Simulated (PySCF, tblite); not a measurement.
# C₄H₅BO₂S: Lewis adducts

Wanted: Lewis adducts for C₄H₅BO₂S (`OB(O)c1ccsc1`).

Programs: tblite 0.8.0 and PySCF 2.14.0, with routines of our own; each step states its level. All values are computed. Atoms count from 0.

### Step 1. The starting structure

13 atoms, charge 0, multiplicity 1; geometry from: start built from the parent or by distance geometry.

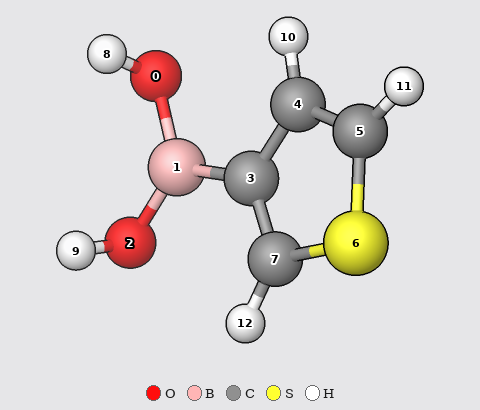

The starting geometry (oxygen red, boron pink, carbon grey, sulfur yellow, hydrogen white).

### Step 2. Relaxing the molecule with GFN2-xTB

What the job is given:

```
{"job": {"kind": "relax", "xc": "GFN2-xTB", "basis": "xTB"}, "charge": 0, "multiplicity": 1}
O     -0.573800     0.468200     2.347100
B     -0.981500     0.599500     0.923300
O     -2.259900     1.135900     0.598700
C      0.022100     0.157600    -0.200900
C      1.293600    -0.392500     0.093000
C      1.996300    -0.719800    -1.072800
S      1.052000    -0.341700    -2.406200
C     -0.259200     0.242400    -1.531200
H     -0.890700    -0.433900     2.621100
H     -2.889800     0.355800     0.565200
H      1.687700    -0.536200     1.071300
H      2.994300    -1.146600    -1.092200
H     -1.199800     0.612400    -1.951900
```

Launch:

```sh
> OMP_NUM_THREADS=1 python redox_run.py task.json out
```

This one command runs all jobs of the session in turn.

Standard output:

```text
step      E/eV     max force
  0    -645.76017    2.740
  1    -646.11851    1.656
  2    -646.22404    0.664
  3    -646.25160    0.591
  4    -646.27249    0.433
  5    -646.30150    0.387
  6    -646.31900    0.384
  7    -646.35492    0.593
  8    -646.40482    1.025
  9    -646.46566    1.108
 10    -646.56238    0.947
 11    -646.65424    1.075
 12    -646.68722    1.474
 13    -646.78768    1.038
 14    -646.84696    0.817
 15    -646.92458    0.945
 16    -647.00032    0.772
 17    -647.06929    0.615
 18    -647.10759    0.695
 19    -647.10141    1.146
 20    -647.13640    0.348
 21    -647.14607    0.310
 22    -647.17087    0.236
 23    -647.18085    0.288
 24    -647.19633    0.355
 25    -647.20469    0.296
 26    -647.21407    0.197
 27    -647.21920    0.155
 28    -647.22231    0.128
 29    -647.22399    0.131
 30    -647.22604    0.144
 31    -647.22905    0.152
 32    -647.23283    0.166
 33    -647.23611    0.171
 34    -647.23842    0.137
 35    -647.24057    0.114
 36    -647.24368    0.137
 37    -647.24730    0.135
 38    -647.25035    0.165
 39    -647.25276    0.159
 40    -647.25496    0.130
 41    -647.25668    0.127
 42    -647.25779    0.085
 43    -647.25838    0.063
 44    -647.25872    0.044
 45    -647.25895    0.033
 46    -647.25907    0.019
 47    -647.25913    0.021
 48    -647.25915    0.015
 49    -647.25917    0.010
 50    -647.25918    0.009
```

Hardware: 1 thread of Arm Neoverse V1, shared host.

The steps of the relaxation: (not every step is listed)

```csv
step,energy from step 0 (eV),largest force (eV/Å)
0,0.0000,2.7399
1,-0.3583,1.6561
2,-0.4639,0.6642
3,-0.4914,0.5909
4,-0.5123,0.4331
5,-0.5413,0.3874
6,-0.5588,0.3843
7,-0.5947,0.5934
8,-0.6446,1.0251
11,-0.8941,1.0748
14,-1.0868,0.8168
17,-1.3091,0.6154
20,-1.3762,0.3484
23,-1.4207,0.2885
26,-1.4539,0.1971
29,-1.4638,0.1308
32,-1.4727,0.1665
35,-1.4804,0.1142
38,-1.4902,0.1645
41,-1.4965,0.1271
44,-1.4986,0.0437
45,-1.4988,0.0327
46,-1.4989,0.0187
47,-1.4990,0.0205
48,-1.4990,0.0151
49,-1.4990,0.0102
50,-1.4990,0.0094
```

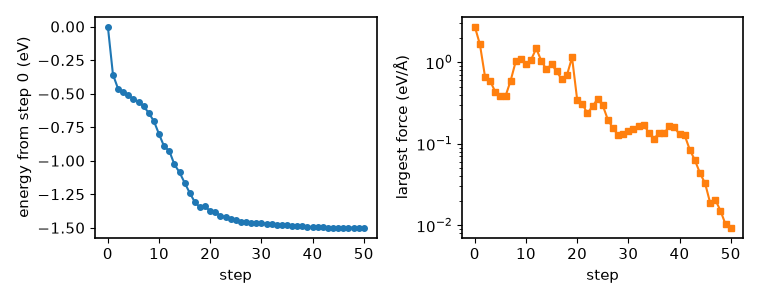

Energy and largest force along the relaxation.

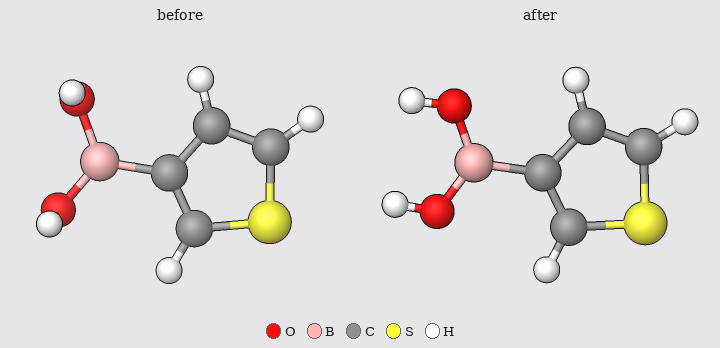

The geometry before (left) and after (right).

Distances of close pairs at the start and the end, largest changes first:

```csv
bond,before (Å),after (Å),change (Å)
O0–B1,1.487,1.357,-0.130
B1–O2,1.424,1.358,-0.066
C4–C5,1.400,1.353,-0.047
C5–S6,1.677,1.722,+0.045
O2–H9,1.003,0.958,-0.045
O0–H8,0.995,0.958,-0.037
S6–C7,1.681,1.714,+0.033
C7–H12,1.095,1.071,-0.023
```

The final coordinates are the input of the step that follows.

### Step 3. Harmonic vibrations with GFN2-xTB

What the job is given:

```
{"job": {"kind": "ir", "xc": "GFN2-xTB", "basis": "xTB"}, "charge": 0, "multiplicity": 1}
O     -0.684482     0.059800     2.177361
B     -1.036904     0.273891     0.884323
O     -2.267689     0.703183     0.502641
C      0.032917     0.009695    -0.225188
C      1.355639    -0.463706     0.017043
C      2.087577    -0.612417    -1.111037
S      1.193051    -0.179783    -2.517903
C     -0.176542     0.201699    -1.560665
H     -1.351161     0.228483     2.844169
H     -2.908739     0.854893     1.198486
H      1.719469    -0.678006     1.005234
H      3.100365    -0.947652    -1.216549
H     -1.072278     0.550893    -2.033370
```

Standard output:

```text
mode    cm-1     km/mol
  1      45.0      0.00
  2     124.5      4.06
  3     134.3      5.93
  4     310.9      8.45
  5     386.2      4.10
  6     403.3      1.89
  7     479.8     14.72
  8     517.2      0.12
  9     532.2     31.74
 10     588.4    333.02
 11     624.7      6.56
 12     626.3     51.73
 13     753.2      0.73
 14     766.1     12.92
 15     812.2      4.17
 16     847.9      2.19
 17     860.8     56.81
 18     884.8      4.90
 19     923.0    240.39
 20     957.3     75.40
 21    1075.9      0.63
 22    1081.2      9.05
 23    1155.3      1.21
 24    1243.0    413.30
 25    1255.0    161.29
 26    1363.4     96.67
 27    1444.2    149.18
 28    1535.3     53.64
 29    3137.7     10.51
 30    3160.3     12.85
 31    3170.1      3.49
 32    3601.0      3.58
 33    3605.7      2.49
ZPE 229.720  H(298)-E 252.787  G(298)-E 144.356 kJ/mol  S 363.68 J/(mol K)
```

Hardware: 1 thread of Arm Neoverse V1, shared host.

Which atoms move in the most intense modes:

```csv
cm⁻¹,km/mol,atoms
588,333.0,"H8 32 %, H9 30 %, B1 11 %"
861,56.8,"C7 52 %, S6 15 %, H12 12 %"
923,240.4,"H9 46 %, H8 44 %"
957,75.4,"H8 24 %, H9 22 %, O2 20 %, O0 20 %"
1243,413.3,"B1 67 %, O2 15 %"
1255,161.3,B1 48 %
1363,96.7,"C3 47 %, C4 22 %, B1 12 %"
1444,149.2,"C3 32 %, C7 22 %, C5 21 %, C4 20 %"
```

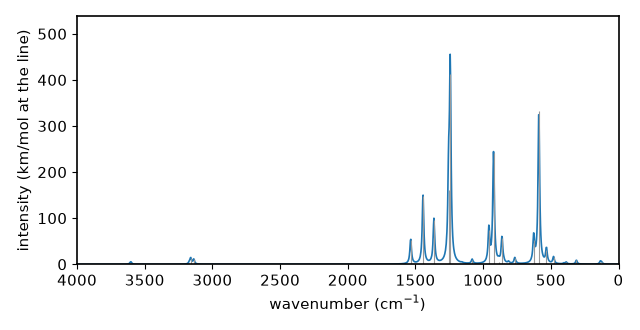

The infrared spectrum from these modes, unscaled. Lines are broadened to a width of 14 cm⁻¹ (Lorentzian).

### Step 4. Optimising the geometry at PBE0-D3(BJ)/ma-def2-SVP

The job, as its differences from that of step 3:

```diff
@@ -1,2 +1,2 @@
-{"job": {"kind": "ir", "xc": "GFN2-xTB", "basis": "xTB"}, "charge": 0, "multiplicity": 1}
+{"job": {"xc": "PBE0", "basis": "ma-def2-SVP", "d3": "d3bj", "grid": 1, "kind": "geom"}, "charge": 0, "multiplicity": 1}
 O     -0.684482     0.059800     2.177361
```

Standard output:

```text
step   0  E = -728.17920331  max force = 0.012562
step   1  E = -728.18066537  max force = 0.001973
step   2  E = -728.18068815  max force = 0.000344
step   3  E = -728.18044044  max force = 0.007188
step   4  E = -728.18066781  max force = 0.002922
step   5  E = -728.18070390  max force = 0.000629
step   6  E = -728.18070564  max force = 0.000067
optimisation converged
```

Wall time 1.7 min (1 thread of Arm Neoverse V1, shared host); peak memory 0.72 GiB.

The steps of the relaxation: (the energy doesn't fall at every step)

```csv
step,energy from step 0 (eV),largest force component (eV/Å)
0,0.0000,0.6460
1,-0.0398,0.1015
2,-0.0404,0.0177
3,-0.0337,0.3696
4,-0.0399,0.1503
5,-0.0408,0.0323
6,-0.0409,0.0034
```

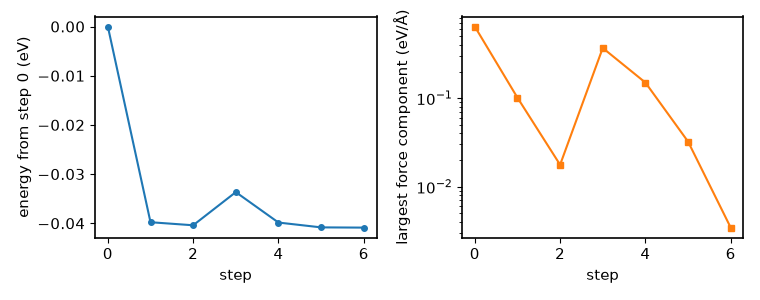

Energy and largest force along the relaxation.

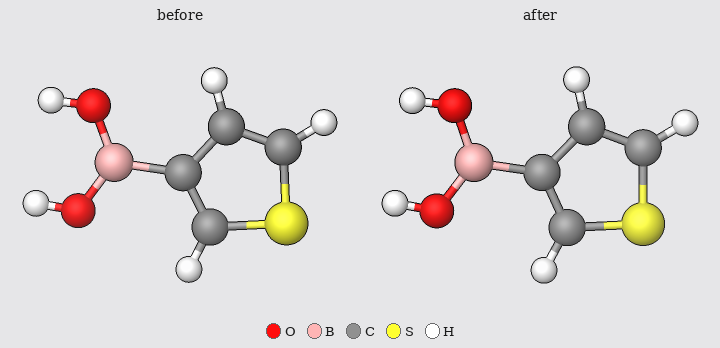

The geometry before (left) and after (right).

Distances of close pairs at the start and the end, largest changes first:

```csv
bond,before (Å),after (Å),change (Å)
C7–H12,1.071,1.090,+0.019
C5–H11,1.072,1.089,+0.017
C4–H10,1.075,1.091,+0.017
C4–C5,1.353,1.368,+0.015
C3–C7,1.365,1.378,+0.013
O0–B1,1.357,1.369,+0.012
B1–O2,1.358,1.369,+0.011
B1–C3,1.564,1.555,-0.009
```

The end geometry:

```
O    -0.7251   -0.3186    2.1507
B    -1.0756    0.0373    0.8763
O    -2.3452    0.3920    0.5069
C     0.0357    0.0367   -0.2108
C     1.4147   -0.2833    0.0113
C     2.1773   -0.2064   -1.1217
S     1.2292    0.2547   -2.4839
C    -0.1926    0.3488   -1.5338
H    -1.4287   -0.3097    2.8044
H    -3.0096    0.3779    1.2001
H     1.8147   -0.5602    0.9881
H     3.2441   -0.3967   -1.2340
H    -1.1422    0.6300   -1.9892
```

```csv
at the end point,value
point group (found at 0.08 Å tolerance),Cs
"rotational constants (GHz, main isotopes)","4.207, 1.081, 0.860"
dipole moment (D),2.82
```

### Step 5. Geometry optimisation with GFN2-xTB

This step treats C5H5N, `c1ccncc1`.

What the job is given:

```
{"job": {"kind": "relax", "xc": "GFN2-xTB", "basis": "xTB"}, "charge": 0, "multiplicity": 1}
N     -1.530400    -0.261000     0.000600
C     -0.725900    -1.326800    -0.007900
C      0.656700    -1.079700     0.012700
C      1.160700     0.220200    -0.025200
C      0.256700     1.245400    -0.001900
C     -1.096800     0.998000    -0.016600
H     -1.112100    -2.348200     0.015300
H      1.332700    -1.903400     0.021600
H      2.259300     0.371000    -0.009900
H      0.597700     2.282300    -0.019200
H     -1.787900     1.807500    -0.021400
```

Standard output:

```text
step      E/eV     max force
  0    -439.24292    2.186
  1    -439.37317    1.100
  2    -439.42180    0.837
  3    -439.44923    0.354
  4    -439.45612    0.253
  5    -439.46066    0.217
  6    -439.46332    0.213
  7    -439.46544    0.112
  8    -439.46619    0.091
  9    -439.46651    0.051
 10    -439.46664    0.031
 11    -439.46671    0.020
 12    -439.46674    0.024
 13    -439.46678    0.020
 14    -439.46680    0.012
 15    -439.46681    0.007
```

Step by step:

```csv
step,energy from step 0 (eV),largest force (eV/Å)
0,0.0000,2.1863
1,-0.1302,1.1004
2,-0.1789,0.8371
3,-0.2063,0.3542
4,-0.2132,0.2532
5,-0.2177,0.2174
6,-0.2204,0.2132
7,-0.2225,0.1116
8,-0.2233,0.0915
9,-0.2236,0.0511
10,-0.2237,0.0309
11,-0.2238,0.0198
12,-0.2238,0.0236
13,-0.2239,0.0199
14,-0.2239,0.0121
15,-0.2239,0.0073
```

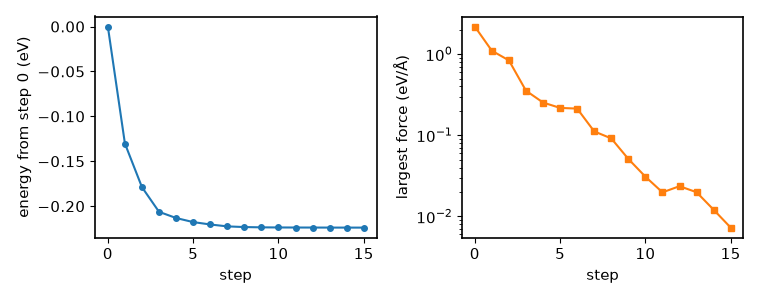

Energy and force, step by step.

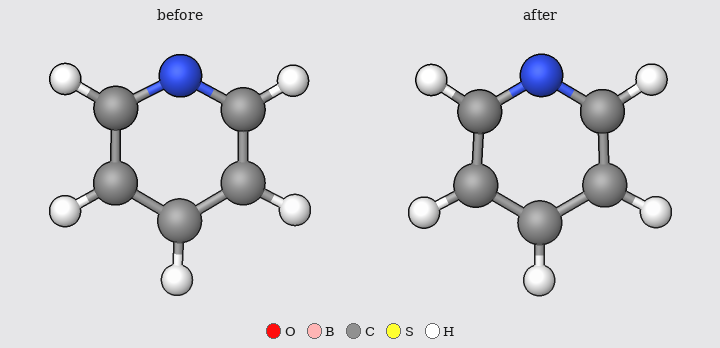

Before and after, at one scale.

Close pairs (by a distance rule), those that changed most:

```csv
bond,before (Å),after (Å),change (Å)
C3–H8,1.109,1.081,-0.028
C3–C4,1.367,1.386,+0.019
C5–H10,1.064,1.082,+0.018
C1–C2,1.405,1.387,-0.018
N0–C1,1.335,1.322,-0.014
C2–H7,1.066,1.079,+0.014
C4–H9,1.092,1.079,-0.012
C4–C5,1.376,1.387,+0.011
```

The next job starts from the end point, and lists it.

### Step 6. Vibrational analysis with GFN2-xTB

What the job is given:

```
{"job": {"kind": "ir", "xc": "GFN2-xTB", "basis": "xTB"}, "charge": 0, "multiplicity": 1}
N     -1.560493    -0.269241    -0.005201
C     -0.697783    -1.270396     0.004811
C      0.677717    -1.092289     0.005260
C      1.171195     0.202739    -0.006479
C      0.272123     1.257319    -0.014565
C     -1.083219     0.963137    -0.013232
H     -1.133841    -2.261247     0.012548
H      1.342289    -1.942614     0.015182
H      2.236282     0.386611    -0.009441
H      0.612865     2.281275    -0.021413
H     -1.826285     1.750047    -0.019398
```

Standard output:

```text
mode    cm-1     km/mol
  1     326.5      0.00
  2     375.8      3.50
  3     581.3      3.94
  4     616.9      0.59
  5     687.3     16.37
  6     720.4      6.52
  7     892.1      0.00
  8     912.6      0.57
  9     925.7      0.00
 10     937.4      0.02
 11     986.2     11.93
 12    1081.2      1.01
 13    1098.4      1.23
 14    1101.5      3.53
 15    1165.5      0.00
 16    1207.9      2.29
 17    1275.3      1.56
 18    1284.3      1.34
 19    1409.9      7.13
 20    1450.1      6.79
 21    1574.5      8.96
 22    1582.9     44.94
 23    3054.2     29.10
 24    3056.9     30.49
 25    3069.2     21.68
 26    3090.2     67.72
 27    3093.4     23.98
ZPE 224.645  H(298)-E 238.930  G(298)-E 154.081 kJ/mol  S 284.59 J/(mol K)
```

The strongest bands and the atoms that carry them (share of the mass-weighted mode):

```csv
cm⁻¹,km/mol,atoms
687,16.4,"N0 16 %, C2 14 %, C4 14 %, H10 11 %"
986,11.9,"N0 23 %, C3 15 %, C4 15 %, C2 15 %"
1583,44.9,"C5 22 %, C1 22 %, C2 20 %, C4 20 %"
3054,29.1,H6 90 %
3057,30.5,H10 90 %
3069,21.7,H8 80 %
3090,67.7,"H7 56 %, H9 34 %"
3093,24.0,"H9 50 %, H7 28 %, H8 12 %"
```

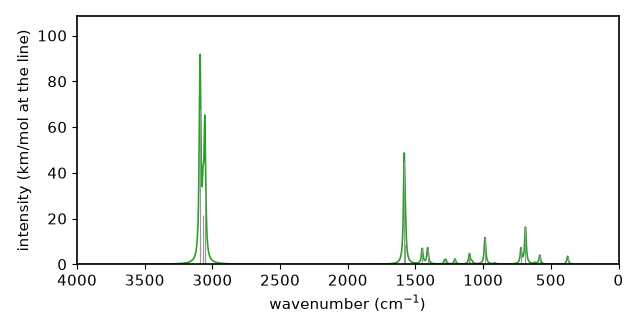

The infrared spectrum from these modes, unscaled. Lines are broadened to a width of 14 cm⁻¹ (Lorentzian).

### Step 7. Geometry optimisation at PBE0-D3(BJ)/ma-def2-SVP

This step treats C₅H₅N, `c1ccncc1`.

The job, as its differences from that of step 6:

```diff
@@ -1,2 +1,2 @@
-{"job": {"kind": "ir", "xc": "GFN2-xTB", "basis": "xTB"}, "charge": 0, "multiplicity": 1}
+{"job": {"xc": "PBE0", "basis": "ma-def2-SVP", "d3": "d3bj", "grid": 1, "kind": "geom"}, "charge": 0, "multiplicity": 1}
 N     -1.560493    -0.269241    -0.005201
```

Standard output:

```text
step   0  E = -247.82392359  max force = 0.010024
step   1  E = -247.82502267  max force = 0.001458
step   2  E = -247.82502940  max force = 0.000083
optimisation converged
```

Run time: 20 s. Hardware: 1 thread of Arm Neoverse V1, shared host; peak memory 0.49 GiB.

Step by step:

```csv
step,energy from step 0 (eV),largest force component (eV/Å)
0,0.0000,0.5155
1,-0.0299,0.0750
2,-0.0301,0.0043
```

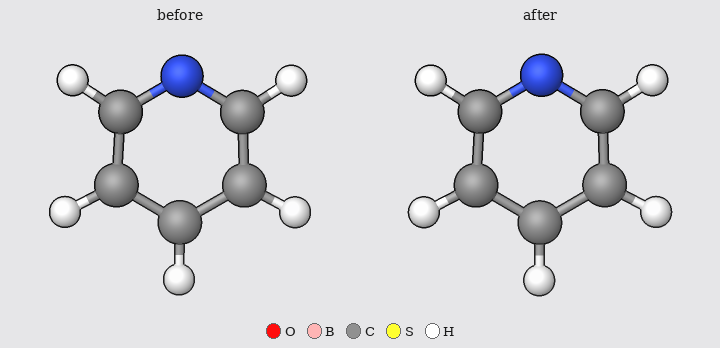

The geometry before (left) and after (right).

Close pairs (by a distance rule), those that changed most:

```csv
bond,before (Å),after (Å),change (Å)
C5–H10,1.082,1.096,+0.014
C1–H6,1.083,1.096,+0.013
C4–H9,1.079,1.092,+0.013
C2–H7,1.079,1.092,+0.013
C3–H8,1.081,1.093,+0.012
N0–C5,1.322,1.331,+0.010
N0–C1,1.322,1.331,+0.009
C4–C5,1.387,1.396,+0.009
```

The end geometry:

```
N    -1.5751   -0.2771   -0.0032
C    -0.7003   -1.2804    0.0050
C     0.6830   -1.0954    0.0041
C     1.1762    0.2073   -0.0058
C     0.2677    1.2632   -0.0144
C    -1.0957    0.9646   -0.0127
H    -1.1214   -2.2923    0.0127
H     1.3538   -1.9572    0.0111
H     2.2528    0.3968   -0.0068
H     0.6041    2.3022   -0.0224
H    -1.8367    1.7721   -0.0194
```

```csv
at the end point,value
point group (found at 0.08 Å tolerance),C2v
"rotational constants (GHz, main isotopes)","6.045, 5.836, 2.969"
dipole moment (D),2.37
```

### Step 8. Single point (C₄H₅BO₂S): wB97X-D3(BJ)/ma-def2-SVP

Geometry: PBE0-D3(BJ)/ma-def2-SVP.

What the job is given:

```
{"job": {"kind": "sp", "xc": "wB97X", "basis": "ma-def2-SVP", "d3": "d3bj", "grid": 2}, "charge": 0, "multiplicity": 1}
O     -0.725103    -0.318626     2.150652
B     -1.075552     0.037336     0.876326
O     -2.345222     0.391958     0.506851
C      0.035688     0.036669    -0.210844
C      1.414744    -0.283273     0.011305
C      2.177310    -0.206395    -1.121687
S      1.229241     0.254680    -2.483873
C     -0.192641     0.348757    -1.533776
H     -1.428731    -0.309727     2.804365
H     -3.009594     0.377906     1.200060
H      1.814705    -0.560232     0.988133
H      3.244104    -0.396746    -1.234016
H     -1.142169     0.630006    -1.989175
```

Standard output:

```text
coarse grid: 12328 points
cycle   1  E = -728.5814178680  dE =  1.688e+00  |g| = 7.780e-01  |ddm| = 8.166e+00
cycle   2  E = -728.6144621834  dE = -3.304e-02  |g| = 7.451e-01  |ddm| = 4.423e+00
cycle   3  E = -728.7129825275  dE = -9.852e-02  |g| = 5.012e-02  |ddm| = 9.399e-01
cycle   4  E = -728.7138399543  dE = -8.574e-04  |g| = 1.439e-02  |ddm| = 5.307e-01
cycle   5  E = -728.7139099559  dE = -7.000e-05  |g| = 6.757e-03  |ddm| = 1.906e-01
cycle   6  E = -728.7139217542  dE = -1.180e-05  |g| = 2.098e-03  |ddm| = 3.555e-02
cycle   7  E = -728.7139234963  dE = -1.742e-06  |g| = 6.889e-04  |ddm| = 2.024e-02
final grid: 117064 points
cycle   8  E = -728.8108138408  dE = -2.618e-05  |g| = 5.023e-03  |ddm| = 1.495e-01
cycle   9  E = -728.8108143091  dE = -4.683e-07  |g| = 5.079e-03  |ddm| = 1.425e-02
cycle  10  E = -728.8108191457  dE = -4.837e-06  |g| = 2.294e-04  |ddm| = 8.737e-03
cycle  11  E = -728.8108191633  dE = -1.766e-08  |g| = 1.636e-04  |ddm| = 2.086e-03
cycle  12  E = -728.8108191703  dE = -6.919e-09  |g| = 3.192e-05  |ddm| = 4.696e-04
converged SCF energy = -728.8108191703
```

Run time: 14 s. Hardware: 1 thread of Arm Neoverse V1, shared host; peak memory 0.88 GiB.

[end of part 1 of 4]
